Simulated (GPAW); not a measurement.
# Work function of Ga2SSe monolayer at several levels, part 2 of 2

Wanted: work functions and dipole of Ga2SSe monolayer, with the cost of each level. Where a layer proves gapped, the work function hangs on where the smearing puts the Fermi level, and the band edges take its place.

GPAW 26.7.0; GPAW, PAW setups; layer in a repeated cell with vacuum, relaxation of atoms and in-plane cell (the session's first sound run).

So far, upper work function (eV): step 3 (the slab's potential, PBE, GPAW) 5.13; step 4 (self-consistent run: xc = "vdW-DF2", GPAW, PAW setups, GPAW) 5.58; step 5 (OptPBE vdW: xc = "optPBE-vdW", GPAW, PAW setups, GPAW) 5.36; step 6 (self-consistent run: xc = "RPBE") 5.05; step 7 (self-consistent run: xc = "revPBE") 5.04.

### Step 8. Self-consistent run: xc = "LDA"

Level of this step: GPAW, PAW setups; slab in vacuum (GPAW).

The same geometry under LDA, to see how far the functional moves the levels against the vacuum.

File run.py:

```python
import json
import numpy as np
from ase import Atoms
from gpaw import GPAW, PW

slab = Atoms(
    ['Se', 'Ga', 'Ga', 'S'],
    positions=[
        [0.00000, 2.15534, 7.00000],
        [0.00000, 0.00000, 8.21950],
        [-0.00000, -0.00000, 10.69592],
        [0.00000, 2.15534, 11.74851]],
    cell=[[3.73316, 0.0, 0.0], [-1.86658, 3.23301, 0.0], [0.0, 0.0, 18.7485]],
    pbc=[True, True, False])

slab.calc = GPAW(mode=PW(400), xc='LDA', kpts={'size': (9, 9, 1), 'gamma': True},
                 occupations={'name': 'fermi-dirac', 'width': 0.05}, nbands='200%',
                 convergence={'density': 1e-05}, maxiter=200,
                 poissonsolver={'dipolelayer': 'xy'},
                 symmetry={'tolerance': 1e-3}, txt='slab.txt')
result = {}
energy = slab.get_potential_energy()
fermi = slab.calc.get_fermi_level()
v = slab.calc.get_electrostatic_potential().mean((0, 1)) - fermi
n = slab.calc.get_pseudo_density().mean((0, 1))
L = slab.cell[2, 2]
z = np.arange(len(v)) * L / len(v)
low, high = slab.positions[:, 2].min(), slab.positions[:, 2].max()
below, above = np.interp([low - 4.8, high + 4.8], z, v)
slopes = [np.interp(x, z, np.gradient(v, z)) for x in (low - 4.8, high + 4.8)]
eps = np.array([[slab.calc.get_eigenvalues(k, s) for k in range(len(slab.calc.get_ibz_k_points()))]
                for s in range(slab.calc.get_number_of_spins())]) - fermi
top, bottom = eps[eps < 0].max(), eps[eps > 0].min()
dipole = slab.get_dipole_moment()[2]
print(f'energy {energy:.4f} eV, Fermi level {fermi:.4f} eV, dipole {dipole:.5f} e A')
print(f'potential 4.8 A off the faces, from the Fermi level: lower {below:.4f} eV, upper {above:.4f} eV')
print(f'slope of the potential there: lower {slopes[0]:.5f}, upper {slopes[1]:.5f} eV/A')
print(f'nearest levels on the mesh: {top:.4f} and {bottom:.4f} eV')
print('magnetic moment', round(slab.get_magnetic_moment(), 3))
result.update(energy=energy, fermi=fermi, dipole=dipole, below=below, above=above, slopes=slopes, edges=[top, bottom],
              z=z.tolist(), v=v.tolist(), n=n.tolist(), positions=slab.positions.tolist(),
              forces=slab.get_forces(apply_constraint=False).tolist(), moments=slab.get_magnetic_moments().tolist())
json.dump(result, open('result.json', 'w'))
```

Command:

```console
OMP_NUM_THREADS=1 OPENBLAS_NUM_THREADS=1 python run.py
```

Output:

```text
energy -18.1477 eV, Fermi level -1.2801 eV, dipole -0.01708 e A
potential 4.8 A off the faces, from the Fermi level: lower 5.1556 eV, upper 5.4086 eV
slope of the potential there: lower -0.00004, upper -0.00003 eV/A
nearest levels on the mesh: -0.9819 and 0.8606 eV
magnetic moment 0.0
```

Wall time 22 s (1 thread of Arm Neoverse V1, shared host); peak memory 0.18 GiB.

This step gave:

```yaml
dipole_along_the_normal: -0.01708 e·Å
levels_nearest_the_fermi_level_on_the_mesh: -0.9819, 0.8606 eV from the Fermi level
upper_work_function: 5.409 eV
lower_work_function: 5.156 eV
upper_ionisation_energy: 6.390 eV
```

The electrostatic potential energy of an electron (without an applied field's), less the Fermi level, planar mean oscillates, so the rows of the table below give means over windows of 1 Å about each position, cut where the curve ends. Its maxima inside the range that stand out by 2 % of the span (Å: eV): 7.7: -6.98, 9.5: 2.29, 11.1: -8.36. Its minima: 7.0: -15.8, 8.1: -9.42, 10.7: -9.82, 11.7: -14.1.

Electrostatic potential energy of an electron (without an applied field's), less the Fermi level, planar mean against z; means over each step:

```csv
z (Å),"electrostatic potential energy of an electron (without an applied field's), less the Fermi level, planar mean (eV)"
0,5.20
1,5.16
2,5.16
3,5.16
4,5.15
5,4.99
6,2.03
7,-11.6
8,-8.13
9,-0.574
10,-1.43
11,-9.28
12,-7.77
13,4.20
14,5.35
15,5.41
16,5.41
17,5.41
18,5.40
```

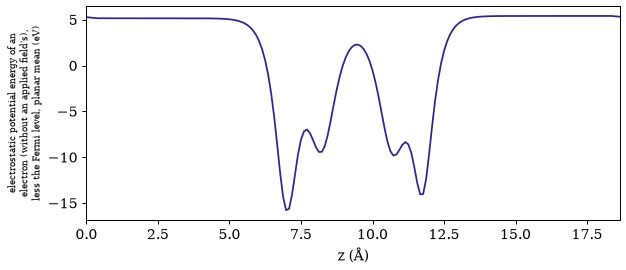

Electrostatic potential energy of an electron (without an applied field's), less the Fermi level, planar mean against z.

The highest filled level lies 0.982 eV under the Fermi level, so the ionisation energy from the upper face is 5.409 + 0.982 = 6.390 eV, against 6.196 eV in the base run.

### Step 9. Real-space grid: mode = "fd"

A real-space grid is a second complete basis, so it checks the plane-wave result.

Changes to run.py since step 8:

```diff
@@ -3,3 +3,3 @@
 from ase import Atoms
-from gpaw import GPAW, PW
+from gpaw import GPAW
 
@@ -15,3 +15,3 @@
 
-slab.calc = GPAW(mode=PW(400), xc='LDA', kpts={'size': (9, 9, 1), 'gamma': True},
+slab.calc = GPAW(mode='fd', h=0.18, xc='PBE', kpts={'size': (9, 9, 1), 'gamma': True},
                  occupations={'name': 'fermi-dirac', 'width': 0.05}, nbands='200%',
```

Output:

```text
energy -15.7237 eV, Fermi level -5.0085 eV, dipole -0.01867 e A
potential 4.8 A off the faces, from the Fermi level: lower 4.8685 eV, upper 5.1484 eV
slope of the potential there: lower -0.00011, upper 0.00007 eV/A
nearest levels on the mesh: -1.0471 and 0.9721 eV
magnetic moment 0.0
```

Wall time 46 s (1 thread); peak memory 0.32 GiB.

Numbers from this step:

- dipole along the normal: -0.01867 e·Å
- levels nearest the Fermi level on the mesh: -1.047, 0.9721 eV from the Fermi level
- upper work function: 5.148 eV
- lower work function: 4.868 eV
- upper ionisation energy: 6.195 eV

The electrostatic potential energy of an electron (without an applied field's), less the Fermi level, planar mean oscillates, so the rows of the table below give means over windows of 1 Å about each position, cut where the curve ends. Its maxima inside the range that stand out by 2 % of the span (Å: eV): 7.7: -7.37, 9.5: 1.90, 11.2: -8.69. Its minima: 7.0: -16.2, 8.2: -9.87, 10.7: -10.2, 11.7: -14.5.

Electrostatic potential energy of an electron (without an applied field's), less the Fermi level, planar mean against z; means over each step:

```csv
z (Å),"electrostatic potential energy of an electron (without an applied field's), less the Fermi level, planar mean (eV)"
0,4.88
1,4.87
2,4.87
3,4.87
4,4.86
5,4.70
6,1.76
7,-11.9
8,-8.53
9,-0.976
10,-1.84
11,-9.62
12,-8.04
13,3.95
14,5.09
15,5.15
16,5.15
17,5.15
18,5.15
```

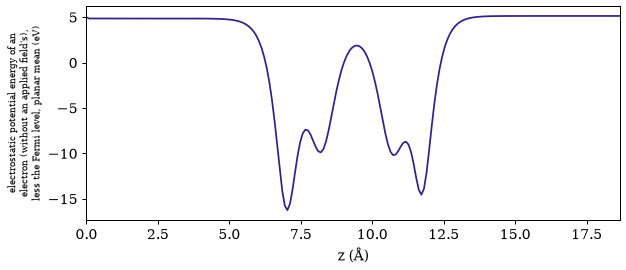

Electrostatic potential energy of an electron (without an applied field's), less the Fermi level, planar mean against z.

The highest filled level lies 1.05 eV under the Fermi level, so the ionisation energy from the upper face is 5.148 + 1.05 = 6.195 eV, against 6.196 eV in the base run.

### Step 10. Atomic orbitals: mode = "lcao"

Atom-centred orbitals end a few angstrom from the surface, which tests how much the density's tail matters.

Changes to run.py since step 9:

```diff
@@ -15,4 +15,4 @@
 
-slab.calc = GPAW(mode='fd', h=0.18, xc='PBE', kpts={'size': (9, 9, 1), 'gamma': True},
-                 occupations={'name': 'fermi-dirac', 'width': 0.05}, nbands='200%',
+slab.calc = GPAW(mode='lcao', basis='dzp', h=0.18, xc='PBE', kpts={'size': (9, 9, 1), 'gamma': True},
+                 occupations={'name': 'fermi-dirac', 'width': 0.05}, nbands='120%',
                  convergence={'density': 1e-05}, maxiter=200,
```

Output:

```text
energy -15.0423 eV, Fermi level -4.7870 eV, dipole -0.02589 e A
potential 4.8 A off the faces, from the Fermi level: lower 4.5930 eV, upper 4.9811 eV
slope of the potential there: lower 0.00000, upper 0.00000 eV/A
nearest levels on the mesh: -1.0589 and 0.9423 eV
magnetic moment 0.0
```

The job ended after 43 s (1 thread; peak memory 0.24 GiB).

Numbers from this step:

```yaml
dipole_along_the_normal: -0.02589 e·Å
levels_nearest_the_fermi_level_on_the_mesh: -1.059, 0.9423 eV from the Fermi level
upper_work_function: 4.981 eV
lower_work_function: 4.593 eV
upper_ionisation_energy: 6.040 eV
```

The electrostatic potential energy of an electron (without an applied field's), less the Fermi level, planar mean oscillates, so the rows of the table below give means over windows of 2 Å about each position, cut where the curve ends. Its maxima inside the range that stand out by 2 % of the span (Å: eV): 7.7: -7.63, 9.5: 1.84, 11.2: -8.94. Its minima: 7.0: -16.5, 8.2: -10.0, 10.7: -10.3, 11.7: -14.7.

Electrostatic potential energy of an electron (without an applied field's), less the Fermi level, planar mean against z; means over each step:

```csv
z (Å),"electrostatic potential energy of an electron (without an applied field's), less the Fermi level, planar mean (eV)"
0,4.60
2,4.59
4,4.59
6,-0.855
8,-8.47
10,-3.10
12,-5.78
14,4.89
16,4.98
18,4.98
```

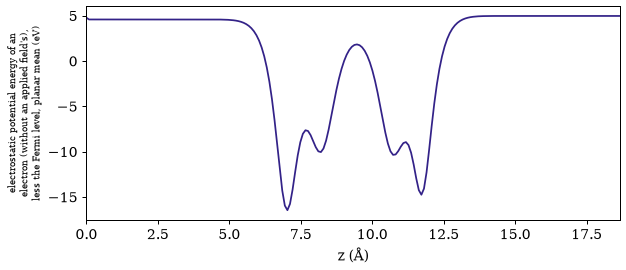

Electrostatic potential energy of an electron (without an applied field's), less the Fermi level, planar mean, plotted against z.

The highest filled level lies 1.06 eV under the Fermi level, so the ionisation energy from the upper face is 4.981 + 1.06 = 6.040 eV, against 6.196 eV in the base run.

### Step 11. All levels side by side

Times are for 1 thread of Arm Neoverse V1, shared host. The runs compared:

```csv
no.,run,upper ionisation energy (eV),time,memory (GiB)
1,pw,6.196,22 s,0.19
2,vdW DF2,6.601,32 s,0.34
3,optPBE vdW,6.432,31 s,0.34
4,RPBE,6.123,23 s,0.19
5,revPBE,6.111,22 s,0.19
6,LDA,6.390,22 s,0.18
7,fd,6.195,46 s,0.32
8,lcao,6.040,43 s,0.24
```

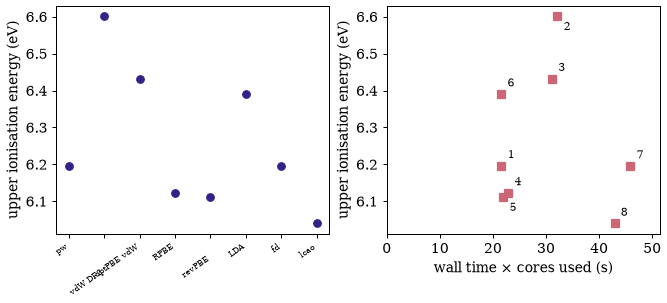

The series as plots; the last panel sets the first result against cost, with the runs numbered as in the table.

### Step 12. Side by side

Results and costs are gathered.

This step: comparison of work functions, dipole and cost (GPAW 26.7.0).

Ladder, by row:

```csv
step,code,"work function, upper (eV)","work function, lower (eV)",dipole (e Å),wall time (s),peak memory (GiB),threads
pw,GPAW,5.128,4.847,-0.01889,21.61,0.19,1
vdW-DF2,GPAW,5.575,5.255,-0.02153,32.15,0.34,1
optPBE-vdW,GPAW,5.361,5.074,-0.0193,31.12,0.34,1
RPBE,GPAW,5.048,4.762,-0.0193,22.88,0.19,1
revPBE,GPAW,5.04,4.757,-0.01911,21.95,0.19,1
LDA,GPAW,5.409,5.156,-0.01708,21.56,0.18,1
fd,GPAW,5.148,4.868,-0.01867,45.89,0.32,1
lcao,GPAW,4.981,4.593,-0.02589,42.9,0.24,1
```

### Step 13. A changed run

One more run, with changed settings.

This step: GPAW, PAW setups; slab in vacuum (GPAW 26.7.0).

Changes to run.py since step 10:

```diff
@@ -3,3 +3,3 @@
 from ase import Atoms
-from gpaw import GPAW
+from gpaw import GPAW, PW
 
@@ -15,5 +15,5 @@
 
-slab.calc = GPAW(mode='lcao', basis='dzp', h=0.18, xc='PBE', kpts={'size': (9, 9, 1), 'gamma': True},
-                 occupations={'name': 'fermi-dirac', 'width': 0.05}, nbands='120%',
-                 convergence={'density': 1e-05}, maxiter=200,
+slab.calc = GPAW(mode=PW(400), xc='PBE', kpts={'size': (9, 9, 1), 'gamma': True},
+                 occupations={'name': 'fermi-dirac', 'width': 0.05}, nbands='200%',
+                 convergence={'density': 1e-05}, maxiter=75,
                  poissonsolver={'dipolelayer': 'xy'},
@@ -28,4 +28,4 @@
 low, high = slab.positions[:, 2].min(), slab.positions[:, 2].max()
-below, above = np.interp([low - 4.8, high + 4.8], z, v)
-slopes = [np.interp(x, z, np.gradient(v, z)) for x in (low - 4.8, high + 4.8)]
+below, above = np.interp([low - 1.0, high + 1.0], z, v)
+slopes = [np.interp(x, z, np.gradient(v, z)) for x in (low - 1.0, high + 1.0)]
 eps = np.array([[slab.calc.get_eigenvalues(k, s) for k in range(len(slab.calc.get_ibz_k_points()))]
@@ -35,3 +35,3 @@
 print(f'energy {energy:.4f} eV, Fermi level {fermi:.4f} eV, dipole {dipole:.5f} e A')
-print(f'potential 4.8 A off the faces, from the Fermi level: lower {below:.4f} eV, upper {above:.4f} eV')
+print(f'potential 1.0 A off the faces, from the Fermi level: lower {below:.4f} eV, upper {above:.4f} eV')
 print(f'slope of the potential there: lower {slopes[0]:.5f}, upper {slopes[1]:.5f} eV/A')
```

Output:

```text
energy -15.8407 eV, Fermi level -0.9573 eV, dipole -0.01889 e A
potential 1.0 A off the faces, from the Fermi level: lower 2.5791 eV, upper 3.3217 eV
slope of the potential there: lower -6.75147, upper 5.63473 eV/A
nearest levels on the mesh: -1.0687 and 0.9516 eV
magnetic moment 0.0
```

The job ended after 22 s (1 thread; peak memory 0.19 GiB).

The run finished. A setting was moved off its sound value on purpose, so it serves as a test and not as the result.

The fault put into the input: the potential probed 1 A off the face (probe = 1.0).

### Step 14. Results

```yaml
work_function_upper_and_lower_face_fermi_level_placed_in_the_gap_by_the_smearing: 5.128 and 4.847 eV
ionisation_energy_from_the_upper_face_highest_filled_level_on_the_mesh: 6.20 eV
electron_affinity_from_the_upper_face_lowest_empty_kohn_sham_level_on_the_mesh: 4.18 eV
dipole_along_the_normal: -0.0189 e Å
```

What this shows: With plane waves and PBE the ionisation energy from the upper face is 6.20 eV and the Kohn-Sham electron affinity 4.18 eV. The two faces differ by 0.28 eV, the step that the slab's dipole makes (e p/(ε0 A) gives 0.28 eV), so the dipole layer is needed. The levels nearest the Fermi level on the mesh lie 2.02 eV apart, so the slab is gapped there: the smearing puts the Fermi level inside the gap, and from either face the ionisation energy is the work function plus 1.1 eV. Both are Kohn-Sham levels on the mesh, and semilocal gaps are too small, so the affinity tends to come out too large and the ionisation energy too small. Work functions of a gapped slab move with the place of the Fermi level in the gap; over the runs without a planted fault the highest filled level on the mesh lies 6.04 (lcao) to 6.60 eV (vdW-DF2) under the upper vacuum level. The relaxation of atoms and cell ran in a fully periodic cell without the dipole layer, so the atoms of this polar layer felt a small spurious field. The layer's cell and atoms come from the relaxation; spin-orbit coupling and temperature are left out.

[Logs are printed without paths, hosts, clocks, repeated set-up lines and the standing remarks that a program may print on its own settings, such as how far it seeks lower states.]

[Hosts, paths, dates, database ids (printed as entryN), source tags and the programs' standing remarks are cut or masked in the printed files.]
